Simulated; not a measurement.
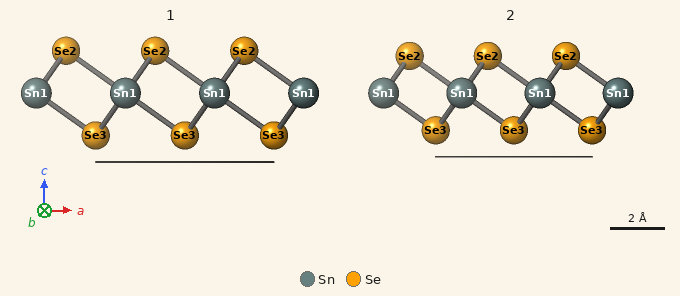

Two geometries of a slab of composition SnSe$_{2}$ (coarse preliminary run), drawn at one scale. One is the start of a relaxation, the other its converged end. A ball-and-stick model of the 2 × 1 repeat of the cell, outlined in the plane, without the vacuum, seen along the b axis.

All numbers below come from DFT PBE, scalar-relativistic, plane waves, PAW. Settings: plane-wave cutoff 420 eV; k-point mesh 6 × 6 × 1; occupations gaussian; smearing width 0.1 eV; no spin polarisation; cell and atoms relaxed; force threshold 0.05 eV/Å; at most 80 steps.

Question: Which of the two is the end point?

Answer: Structure 1 is the relaxed one. The largest moves, 0.19 Å, are those of Se2 and Se3. Se2 goes along the normal (+c). Sn stays in place. In the plane the drawn cell goes a 6.793 → 7.744 Å (+14.0 %), b 3.396 → 3.872 Å (+14.0 %). Some distances before and after: Sn1–Se2 2.409 → 2.745 Å. After 7 accepted moves (9 points after the start) the energy has fallen by 3.239 eV per cell of the calculation. Largest force component: 6.3 eV/Å at the start, under 0.0001 eV/Å at the end. The SCF was repeated twice at an unchanged geometry on a basis and grid sized afresh for the cell, which shifted the energy by 10.5 meV per cell of the calculation at most. The program noted that it reset the height of the cell.

Timing: a run of the PBE cell relaxation behind this (3 atoms in its input) took 14 s of wall time on 4 threads of Intel Xeon Platinum 8375C (Ice Lake), with a peak memory of 0.79 GiB. Command: `dft run input.yaml --threads 4 --pin off --max-ram 11264MiB --backend cpu --events-out ev --progress --plain --runs-dir out`. The host was shared, and the program was a development build.
